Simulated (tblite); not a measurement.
**GFN1-xTB run of C3H5N (SMILES C=C=CN)**

Aim: the energy difference between two shapes of C3H5N at GFN1-xTB, from 2 runs. The job is set up through a Python script.

The calculation is run with tblite 0.8.0.

16 further runs of the same task are left out: 16 set aside as unsound or not needed.

**1. The molecule**

C3H5N has 9 atoms, charge 0, and is taken as a singlet. SMILES: `C=C=CN`. Geometry: optimised at GFN1-xTB. This is one conformer, not always the lowest.

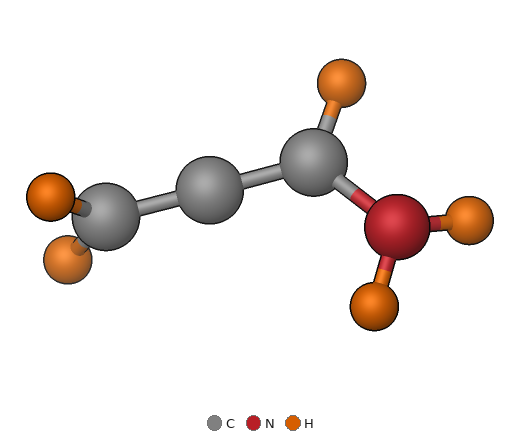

Viewed from a chosen angle; carbon grey, nitrogen red, hydrogen orange.

**2. Vibrational wavenumbers at GFN1-xTB**

The input, start.xyz:

```xyz
9

C     -0.339372     1.573876    -0.940473
C      0.134641     0.502556    -0.375342
C      0.621910    -0.562043     0.202485
N     -0.052507    -1.299961     1.192390
H     -0.884698     1.546167    -1.878480
H     -0.210282     2.564042    -0.514748
H      1.627970    -0.913645    -0.009678
H      0.149875    -2.287304     1.134530
H     -1.047518    -1.123689     1.189316
```

The input, calc.py:

```python
# GFN1-xTB harmonic vibrations
import json
import numpy as np
from tblite.interface import Calculator
from tblite.interface import symbols_to_numbers
from ase.data import atomic_masses

symbols = list(map(str, np.loadtxt("start.xyz", skiprows=2, usecols=0, dtype=str, ndmin=1)))
numbers = np.array(symbols_to_numbers(symbols))
positions = np.loadtxt("start.xyz", skiprows=2, usecols=(1, 2, 3), ndmin=2) / 0.5291772

calc = Calculator("GFN1-xTB", numbers, positions, charge=0, uhf=0)
calc.set("verbosity", 0)
calc.set("accuracy", 0.01)
result = calc.singlepoint()
h = 0.005  # bohr
n = positions.size
H, D = np.zeros((n, n)), np.zeros((n, 3))
for a in range(n):
    g, d = [], []
    for sign in (1, -1):
        x = positions.ravel().copy()
        x[a] += sign * h
        calc.update(x.reshape(-1, 3))
        y = calc.singlepoint()
        g.append(y.get('gradient').ravel())
        d.append(y.get('dipole'))
    H[a], D[a] = (g[0] - g[1]) / (2 * h), (d[0] - d[1]) / (2 * h)
mass = np.repeat(atomic_masses[numbers], 3)
H = (H + H.T) / 2 / np.sqrt(np.outer(mass, mass))
# project out translations and rotations
com = positions - atomic_masses[numbers] @ positions / atomic_masses[numbers].sum()
T = [np.tile(v, len(numbers)) for v in np.eye(3)] + [np.cross(com, v).ravel() for v in np.eye(3)]
U, sv, _ = np.linalg.svd((np.array(T) * np.sqrt(mass)).T)
Q = U[:, (sv > 1e-3 * sv.max()).sum():]
w, V = np.linalg.eigh(Q.T @ H @ Q)
freq = np.sign(w) * np.sqrt(np.abs(w)) * 5140.487
inten = (((Q @ V).T / np.sqrt(mass)) @ D) ** 2
inten = inten.sum(axis=1) * 974.88
print(f"E = {result.get('energy'):.8f} Eh, max gradient {np.abs(result.get('gradient')).max():.2e} Eh/bohr")
print("mode   frequency/cm^-1   IR/(km/mol)")
for i, (v, s) in enumerate(zip(freq, inten), 1):
    print(f"{i:4d} {v:14.2f} {s:14.3f}")
zpe = freq[freq > 0].sum() / 2 / 219474.63
print(f"imaginary modes: {(freq < -10).sum()}, zero-point energy {zpe:.6f} Eh = {zpe * 2625.4996:.4f} kJ/mol")
out = {k: np.asarray(result.get(k)).tolist() for k in ("energy", "gradient", "charges", "dipole", "orbital-energies", "orbital-occupations")}
out.update(symbols=symbols, positions=(positions * 0.529177210903).tolist(), frequencies=freq.tolist(), intensities=inten.tolist(), zpe=zpe)
json.dump(out, open("results.json", "w"))
```

Run with:

```bash
python calc.py
```

Output:

```text
E = -12.16451155 Eh, max gradient 2.66e-05 Eh/bohr
mode   frequency/cm^-1   IR/(km/mol)
   1         183.33          5.950
   2         235.37          9.104
   3         297.72         63.214
   4         544.52          9.622
   5         556.10         22.535
   6         754.11        435.421
   7         845.58         29.733
   8         849.08         32.408
   9         980.13         21.185
  10         991.94          2.755
  11        1129.22          1.020
  12        1196.79         61.915
  13        1350.20         24.579
  14        1460.56         56.164
  15        1536.36        113.505
  16        2080.45         16.245
  17        3062.21         23.781
  18        3072.19         10.382
  19        3081.84          9.770
  20        3464.56          6.995
  21        3553.04          0.062
imaginary modes: 0, zero-point energy 0.071136 Eh = 186.7686 kJ/mol
```

Wall time 0.65 s (1 thread of Intel Xeon at 2.70GHz, shared host).

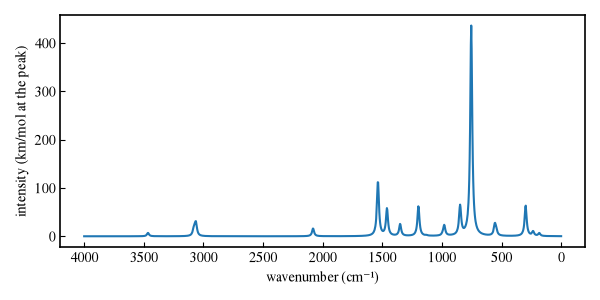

Harmonic infrared spectrum, unscaled, lines broadened by 10 cm⁻¹.

**3. The distorted shape: energy and forces at GFN1-xTB**

The input, calc.py:

```python
import json
import numpy as np
from tblite.interface import Calculator

symbols = ["C", "C", "C", "N", "H", "H", "H", "H", "H"]
numbers = np.array([6, 6, 6, 7, 1, 1, 1, 1, 1])
positions = np.array([
    [-0.480147, 1.895095, -1.113106],
    [0.131880, 0.503090, -0.388340],
    [0.608850, -0.559250, 0.197090],
    [-0.045250, -1.310820, 1.182900],
    [-0.989337, 1.868265, -2.065606],
    [-0.370367, 2.871945, -0.664586],
    [1.618580, -0.889350, -0.013730],
    [0.136510, -2.302650, 1.121800],
    [-1.034440, -1.112560, 1.241780],
]) / 0.5291772

tb = Calculator("GFN1-xTB", numbers, positions, charge=0, uhf=0)
tb.set("verbosity", 0)
tb.set("accuracy", 0.1)
tb.add("spin-polarization", 1.0)
wfn = tb.singlepoint()

print(f"E(total): {wfn.get('energy'):.8f} Eh")
eps = np.atleast_2d(wfn.get("orbital-energies")) * 27.211386
occ = np.atleast_2d(wfn.get("orbital-occupations"))
filled = occ.sum(axis=0) if eps.shape[0] == 1 else occ[0]
homo = np.nonzero(filled > 0.5)[0].max()
print(f"HOMO {eps[0, homo]:.4f} eV")
if homo + 1 < eps.shape[1]:
    print(f"LUMO {eps[0, homo + 1]:.4f} eV, gap {eps[0, homo + 1] - eps[0, homo]:.4f} eV")
mu = wfn.get("dipole") * 2.541746
print(f"|mu|: {np.linalg.norm(mu):.4f} D, components " + " ".join(f"{c:.4f}" for c in mu))
q = wfn.get("charges")
g = wfn.get("gradient")
print("atom     charge      dE/dx        dE/dy        dE/dz   (Eh/bohr)")
for i, s in enumerate(symbols):
    print(f"{s:<2}{i + 1:<3} {q[i]:9.4f} {g[i, 0]:12.7f} {g[i, 1]:12.7f} {g[i, 2]:12.7f}")
print(f"gradient norm {np.linalg.norm(g):.6f} Eh/bohr")
out = {k: np.asarray(wfn.get(k)).tolist() for k in ("energy", "gradient", "charges", "dipole", "orbital-energies", "orbital-occupations")}
out.update(symbols=symbols, positions=(positions * 0.529177210903).tolist())
json.dump(out, open("results.json", "w"))
```

Run with:

```bash
python calc.py
```

Output:

```text
E(total): -12.06932024 Eh
HOMO -10.4245 eV
LUMO -7.9542 eV, gap 2.4703 eV
|mu|: 2.1295 D, components -0.5387 -2.0592 -0.0626
atom     charge      dE/dx        dE/dy        dE/dz   (Eh/bohr)
C 1     -0.1033   -0.0574578    0.1334221   -0.0703937
C 2     -0.0972    0.0638296   -0.1429030    0.0747428
C 3      0.1156    0.0053055   -0.0095376    0.0038346
N 4     -0.4387    0.0019682    0.0006060   -0.0017866
H 5      0.0324   -0.0035598    0.0096659   -0.0038418
H 6      0.0341   -0.0050224    0.0082911   -0.0052195
H 7      0.0389   -0.0037287    0.0022857    0.0005761
H 8      0.2084   -0.0008007   -0.0015894    0.0009785
H 9      0.2099   -0.0005339   -0.0002410    0.0011097
gradient norm 0.237799 Eh/bohr
```

It took 0.33 s on 1 thread of Intel Xeon at 2.70GHz, shared host.

**4. What came out**

Level: GFN1-xTB.

```
                                 quantity         value
                first shape: total energy  -12.16451 Eh
               first shape: dipole moment        1.77 D
                 first shape: HOMO energy     -10.44 eV
                 first shape: LUMO energy      -6.10 eV
               first shape: HOMO–LUMO gap       4.33 eV
    first shape: largest force on an atom    0.002 eV/Å
  first shape: lowest harmonic wavenumber      183 cm⁻¹
 first shape: highest harmonic wavenumber     3553 cm⁻¹
           first shape: zero-point energy  186.8 kJ/mol
            distorted shape: total energy  -12.06932 Eh
           distorted shape: dipole moment        2.13 D
             distorted shape: HOMO energy     -10.42 eV
             distorted shape: LUMO energy      -7.95 eV
           distorted shape: HOMO–LUMO gap       2.47 eV
distorted shape: largest force on an atom    8.919 eV/Å
   energy change with the atoms displaced      2.590 eV
```

With the atoms displaced the energy rises by 2.59 eV (60 kcal/mol). All 21 modes (first shape) are real, so the shape is a minimum at this level. Mulliken charges (first shape) run from -0.44 on N4 to +0.21 on H9. Mulliken charges (distorted shape) run from -0.44 on N4 to +0.21 on H9.
